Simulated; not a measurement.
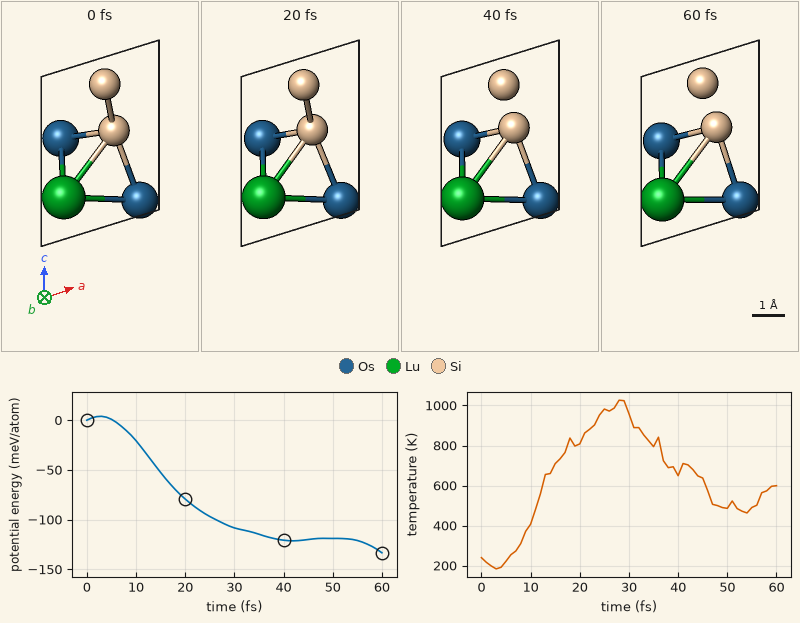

A Born-Oppenheimer molecular dynamics run of an amorphous cell of composition LuSi2Os2 (5 atoms in the cell), 60 fs long. Frames and the history of the run. The picture is a ball-and-stick view of the simulation cell, seen along the b axis. Bonds to atoms that aren't drawn are left out.

Level of theory: DFT, PAW plane waves, PBE. Set-up: plane-wave cutoff 420 eV; k-point mesh 4 × 3 × 3; cold smearing 0.15 eV; Langevin thermostat (NVT); set temperature 300 K; time step 1 fs.

> Describe the run.

In the second half of the run the atoms are, in the root-mean-square, this far from where they began (common drift taken out): Si 0.40 Å, Os 0.08 Å, Lu 0.07 Å. The run lasts only 60 fs, too short to tell vibration from diffusion. The mean temperature in the second half is 646 K (standard deviation 143 K). That is above the set 300 K, because the structure releases potential energy faster than the thermostat removes it. The potential energy in the second half lies on average 119 meV per atom below the first frame.

Limits of the set-up: the k-point mesh is coarse for a cell with partly filled bands; the periodic images lie only 4.0 Å apart, so the values are limited by the cell's size.

The run took roughly 10 core-minutes on a shared host.
